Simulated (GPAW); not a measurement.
# Eigenchannels: BN in line between two Nb chains

The transmission of BN in line between two Nb chains is taken apart here into eigenchannels, independent ways through the junction (PBE in GPAW, DZP basis). They are numbered by size at each energy, so that one number can stand for different waves at different energies. Both spins are treated alike.

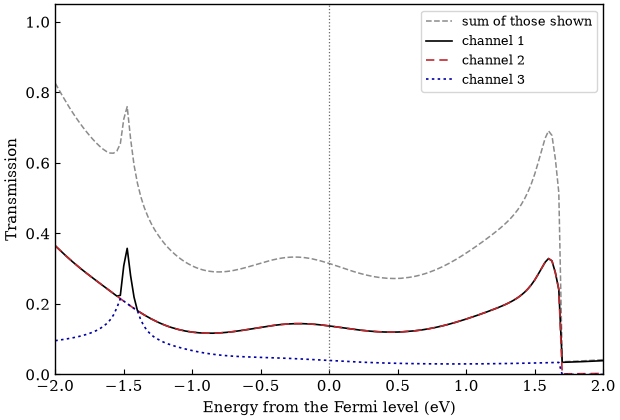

At the Fermi level channel 1, channel 2 and channel 3 pass 0.14, 0.14 and 0.04 of an electron wave for each spin. In this window channel 2 passes more than a tenth only up to 1.68 eV. The leads are straight, evenly spaced chains, which a free chain of such atoms needn't be.

Values given without a source come from calculations.

Measured cost: 9.3 min on 1 thread of Arm Neoverse V1, shared host (GPAW, transmission, PBE, LCAO, Nb16BN, 18 atoms, k-mesh 1×1×2, basis dzp, transverse mesh 1×1).
